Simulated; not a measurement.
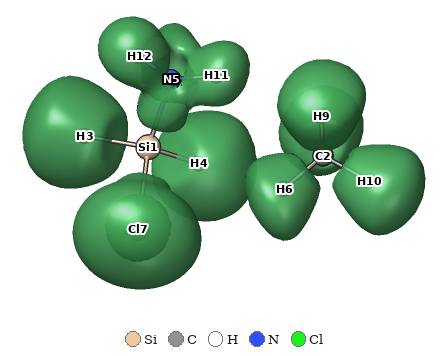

Figure. ClH4NSi···CH4. Isosurface of the ELF at 0.75 (green), seen at a tilt. Only the valence region is drawn (cores and ρ < 0.01 e/Å³ removed).

The product side of a reaction path; geometry: PBE0-D4/def2-TZVP.

Theory: RKS PBE0-D4/def2-TZVPP.

```xyz
12

Si   -1.3502   -0.2840   -1.2508
C     1.3617   -0.3028    1.6456
H    -2.2370   -0.2133   -2.4315
H    -0.6822   -1.5936   -1.1006
N    -0.1611    0.9216   -1.3993
H     0.2831   -0.2159    1.7757
Cl   -2.5942   -0.1001    0.3983
H     1.5801   -0.9065    0.7639
H     1.8000    0.6898    1.5342
H     1.7944   -0.7854    2.5212
H     0.6194    0.9391   -0.7619
H    -0.4137    1.8510   -1.6946
```

Question: Where are the electrons localised?

Answer: At this value the surface marks out six regions around hydrogen nuclei, one region on Cl in which the atom's valence shell and bonds are merged and one joined region spread over several atoms (H, N), in which their bonds and any lone pairs are merged. Along the contacts the grid gives the following. C2···H11 (2.81 Å): the ELF dips to about 0 between them: a weak contact between the two molecules. Si–N (1.70 Å): the ELF peaks at about 0.90 between the atoms, as expected for a polar covalent bond.

Run time: the PBE0-D4/def2-TZVPP run behind this (12 atoms in its input) took 2.6 s of wall time on 4 threads of Intel Xeon Platinum 8488C. Launch command: `dft run in.yaml --threads 4 --pin off --events-out ev --progress --plain --max-ram 9574MiB`. The host was shared with other jobs. The program was a development build.
